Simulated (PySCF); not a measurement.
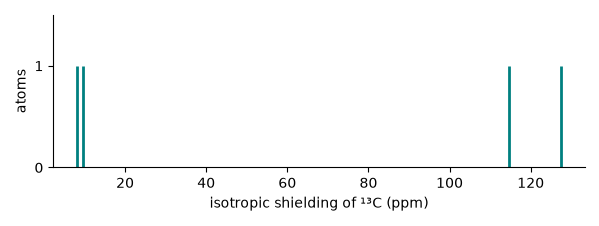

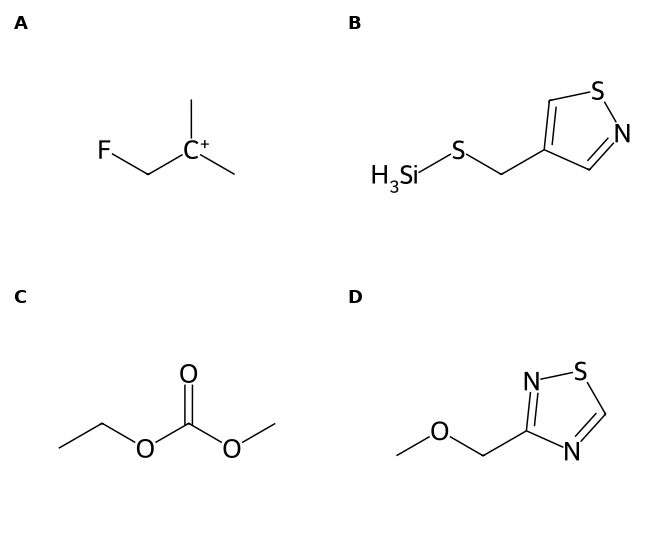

The sticks are computed shieldings of one of the molecules, for one fixed geometry (GFN2-xTB) with near-equal lines merged to their mean. Low shielding means a high chemical shift. Method: GIAO PBE0/pcSseg-1 NMR shielding, non-relativistic, gas phase (PySCF 2.14.0).

> Which molecule gives this pattern?

D, `COCc1ncsn1`. Its 4 C atoms give lines at 8.2, 9.6, 114.6, 127.4 ppm.

The geometry is semi-empirical. Around Si such bond lengths and angles can be off by a tenth of an ångström or more and by several degrees, and values that hang on the shape move with them.

Time and hardware: 4 timed runs behind this (PBE0/pcSseg-1 NMR shielding) needed 9.3 to 54 s of wall time each, on one thread of various Arm Neoverse processors. Shared hosts.
